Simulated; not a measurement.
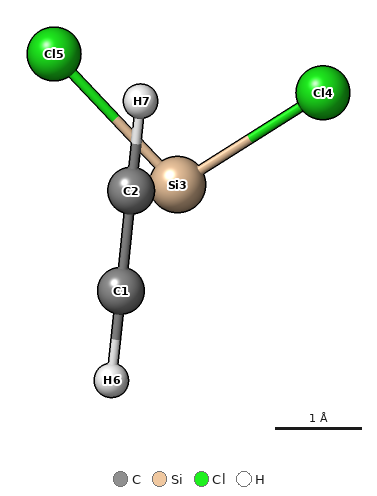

**Figure 1.** The input geometry (ball-and-stick view, seen at an oblique angle; atoms are numbered from 1 in the order of the input).

**C₂H₂Cl₂Si: single-point calculation**

The run: single-point calculation of C₂H₂Cl₂Si. Method and program: B3LYP/def2-SVP, RKS.

The geometry was optimised with wB97X-V/def2-SVP.

### Input
```yaml
crystal:
  periodic: [false, false, false]
  atoms:
    - {symbol: C, position_ang: [-0.477495, 1.359132, 0.945506]}
    - {symbol: C, position_ang: [-0.338046, 0.286566, 1.488959]}
    - {symbol: Si, position_ang: [0.364966, -0.408227, -1.398818]}
    - {symbol: Cl, position_ang: [-1.023958, -1.947468, -1.074584]}
    - {symbol: Cl, position_ang: [2.063556, -1.244034, -0.493592]}
    - {symbol: H, position_ang: [-0.608452, 2.325152, 0.484536]}
    - {symbol: H, position_ang: [-0.210871, -0.673820, 1.963194]}
basis:
  gaussian: {orbitals: def2-SVP}
hamiltonian: {xc: {name: B3LYP}}
```

Run as:
```bash
dft run input.yaml --threads 1 --pin off --max-ram 3480MiB --events-out events.jsonl --progress --plain --runs-dir runs
```

### Log
```
Functional definition: B3LYP
  name "B3LYP"
  parameter a0 = 0.2
  parameter ax = 0.72
  parameter ac = 0.81
  exchange = (1 - a0 - ax)*slater_x + ax*b88_x + a0*exact_x
  correlation = (1 - ac)*vwn_rpa_c + ac*lyp_c
882 factors; integrals over basis functions are off by at most 1.3e-3 eV
mean field evaluation 1: about -35014.3460 eV, gradient 3.6e1 eV
mean field evaluation 2: about -35012.5594 eV, gradient 4.3e1 eV
mean field evaluation 4: about -35018.0488 eV, gradient 3.9e0 eV
mean field evaluation 8: about -35018.1939 eV, gradient 9.6e-2 eV
mean field evaluation 16: about -35018.1940 eV, gradient 5.4e-5 eV
mean field -35018.19396265 eV, -1286.8948919430 hartree, gradient 5.4e-5 eV, S^2 0.000000; 0 other end points of the search recorded, 0 dependent functions left out
reference -35018.19419866 eV, -1286.8949006163 hartree; 31, 31 occupied and 61, 61 virtual orbitals, 882 factors
Total energy: -35018.19419866 eV, -1286.8949006163 hartree
```

### Summary

| quantity | value |
| --- | --- |
| outcome | converged |
| total energy | −1286.894901 hartree |
| basis functions | 92 |
| SCF solution under orbital rotations | stable |
| hardware | 1 thread of Intel Xeon @ 2.90GHz (Ice Lake), 32 GiB of memory available, shared host |
| wall time | 3.6 s |
| peak memory | 0.19 GiB |
